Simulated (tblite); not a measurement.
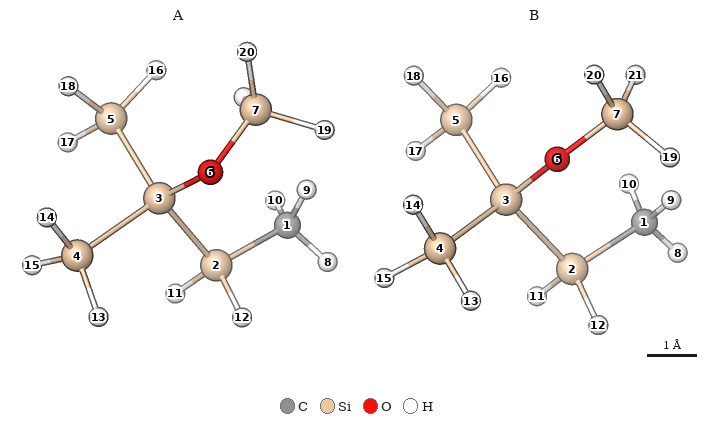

Two geometries of CH14OSi5, drawn at one scale. One is the start of a relaxation, the other its converged end. The picture is a ball-and-stick view, seen at a tilt.

Theory: tblite 0.8.0, GFN2-xTB geometry optimisation, gas phase. 

Q: Which of the two is the end point?

A: Structure B is the relaxed one. The energy falls by 1.401 eV in 127 geometry steps. The largest move after the best rigid fit is that of H21, 1.13 Å. By element the largest moves are H 1.13 Å, O 0.66 Å, Si 0.55 Å, C 0.16 Å. Among the contacts that change: Si3–Si7 2.777 → 3.214 Å, Si3–Si5 2.229 → 2.338 Å, O6–Si7 1.715 → 1.609 Å, Si2–Si3 2.244 → 2.346 Å. Bond angles that change, for instance: Si3–O6–Si7 108.6° → 159.1°, Si4–Si3–Si5 104.4° → 115.3°, Si3–Si5–H18 105.4° → 115.1°. Groups turn about C1–Si2 by about 20°, Si3–O6 by about 20°, O6–Si7 by about 20°. The run took 5.8 s on 1 thread of Intel(R) Xeon(R) Processor @ 2.50GHz, on a shared host.
